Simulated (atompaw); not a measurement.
# Run report: In, pseudopotential generation

System: indium (In, Z = 49), core [Kr] 4d10, reference valence 5s1.5 5p1.5, valence charge 3.
Method: PAW (atompaw) potential, PBE, scalar-relativistic, made with atompaw 4.2.0.5.

Input:
```
In 49
GGA-PBE scalarrelativistic loggrid 1500 logderivrange -3 5 201
5 5 4 0 0 0
5 0 1.5
5 1 1.5
0 0 0
c
c
c
c
v
c
c
c
v
c
c
2
3.00 2.55 2.20 2.40
y
1.05
n
y
0.3
n
y
0.05
n
custom rrkj gramschmidtortho sinc
3 1 vpsmatchnc
3.00
3.00
3.00
3.00
3.00
```

The lines that ask for output files, and the closing END, are left off the end of the input.

Hardware: 1 CPU thread, shared host.

Command:
```bash
atompaw < In.input > In.log
```

The program's output:
```
 Completed calculations for In (AE)

 Exchange-correlation type: GGA, Perdew-Burke-Ernzerhof

 Radial integration grid is logarithmic
 r0 =   1.7725997E-04 h =   8.6857385E-03   n =      1500 rmax =   8.0000000E+01

 Scalar relativistic calculation

 AEatom converged in  32 iterations
   nz     =  49.00
   delta  =       4.567655397132E-16

 All Electron Orbital energies:
  n  l      occupancy      energy
  1  0      2.0000000E+00 -2.0399735E+03
  2  0      2.0000000E+00 -3.0549557E+02
  3  0      2.0000000E+00 -5.8021353E+01
  4  0      2.0000000E+00 -8.8583104E+00
  5  0      1.5000000E+00 -6.4133043E-01
  2  1      6.0000000E+00 -2.7419928E+02
  3  1      6.0000000E+00 -4.7773195E+01
  4  1      6.0000000E+00 -5.8059440E+00
  5  1      1.5000000E+00 -2.1179216E-01
  3  2      1.0000000E+01 -3.1866246E+01
  4  2      1.0000000E+01 -1.4299336E+00

 Total energy
   Total                    :   -11763.06000502146344

 ---
 Completed calculations for In (SC)

 Exchange-correlation type: GGA, Perdew-Burke-Ernzerhof

 Radial integration grid is logarithmic
 r0 =   1.7725997E-04 h =   8.6857385E-03   n =      1500 rmax =   8.0000000E+01

 Scalar relativistic calculation

 SCatom converged in   4 iterations
   nz     =  49.00
   delta  =       2.314341650831E-15

 Valence Electron Orbital energies:
  n  l      occupancy      energy
   5  0      1.5000000E+00 -6.4133043E-01
   5  1      1.5000000E+00 -2.1179216E-01

 Total energy
   Total                    :   -11763.06000501886592
   Valence                  :     -320.77938340755628

 PAW parameters:
       lmax =            2
         rc =    3.0004450390628121
        irc =         1122
   rc_shape =    2.5661515711738305
    rc_vloc =    2.2138626336489495
    rc_core =    2.4147670767205942
   Vloc: VPS match (norm-conservation) with l= 3;e=   1.0000E+00
   Projector type: RRKJ pseudization + Gram-Schmidt ortho.
   Sinc^2 compensation charge shape zeroed at   2.5662E+00

 Number of basis functions     5
 No.   n  nodes  l      Energy         Cp coeff         Occ
  1    5    4    0   -0.6413304E+00  0.1000000E+01  0.1500000E+01
  2  999    5    0    0.1050000E+01  0.1520946E-01  0.0000000E+00
  3    5    3    1   -0.2117922E+00  0.1000000E+01  0.1500000E+01
  4  999    4    1    0.3000000E+00  0.3577683E-02  0.0000000E+00
  5  999    2    2    0.5000000E-01  0.1000000E+01  0.0000000E+00

 Eigenvalues of overlap operator (in the basis of projectors):
    1       -6.46992904E-01
    2        2.11862736E-02
    3        3.86976435E-02
    4        2.24923543E+00
    5        1.41420242E+01

The overlap operator has at least one negative eigenvalue!
It might be not positive definite...
Program is stopping.
This probably means that your projectors are too similar
or that your PAW basis is incomplete.
Advice: try to change your input parameters (f.i. : reference energies).
```

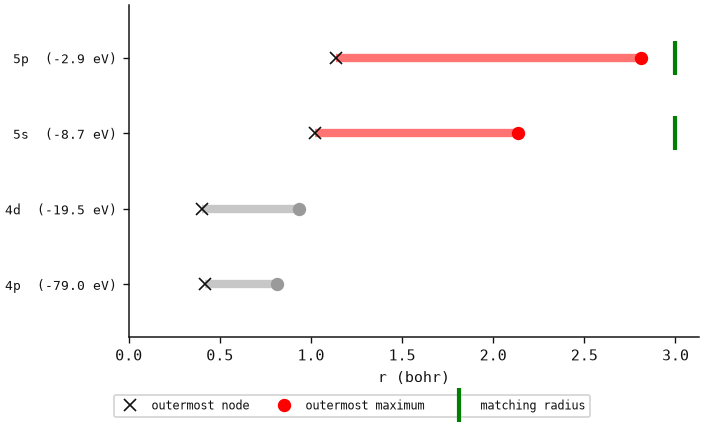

Figure 1. Outer shells of the all-electron reference atom: each bar runs from the outermost node (or the nucleus) to the outermost maximum of u(r); the tick is the radius chosen for the pseudo-wave. Shells without a tick have no pseudo-wave of their own. Levels, nodes and maxima are from ld1.x, scalar-relativistic.

- Radii against the shells: 5s: 3.00 bohr, outside the maximum; 5p: 3.00 bohr, outside the maximum.

What the run reported:

| quantity | value |
| --- | --- |
| outcome | ended with an error |
| wall time | 5 s |

Diagnosis:

The generator stopped with the message “atompaw: The overlap operator has at least one negative eigenvalue!”. In words: the overlap operator built from these waves and projectors is not positive definite.
